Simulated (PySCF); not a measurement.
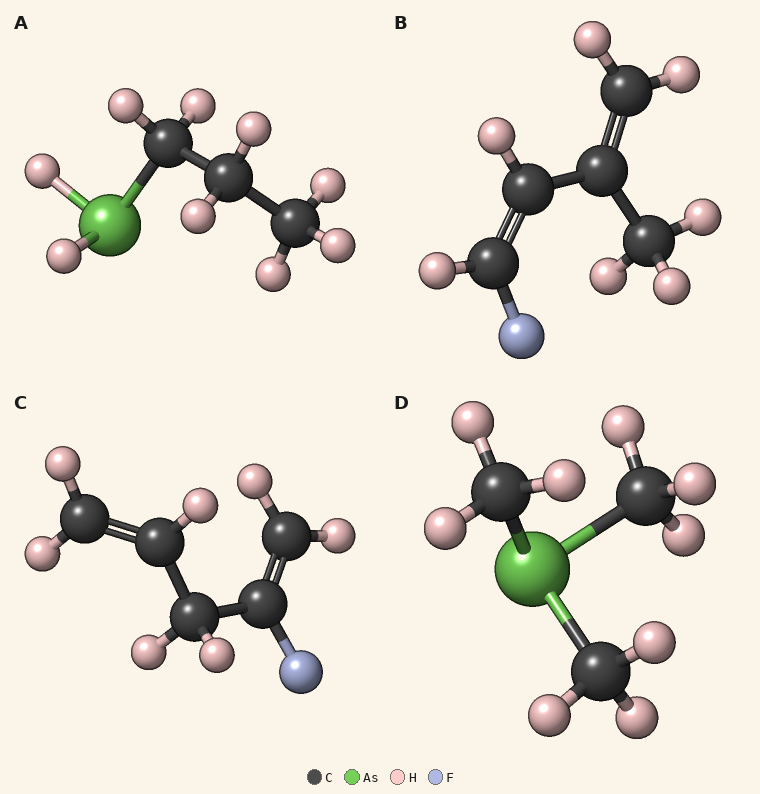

Figure drawn from computed geometries.

> Match each picture to its SMILES.
(1) C[As](C)C
(2) CCC[AsH2]
(3) C=C(C)/C=C\F
(4) C=CCC(=C)F

A is (2), B is (3), C is (4), D is (1).

Time and hardware: 4 timed runs behind this (inputs of 13 atoms) took 20 to 73 s of wall time each, on one thread of various Arm Neoverse processors. The hosts were shared with other jobs, which can slow a run.
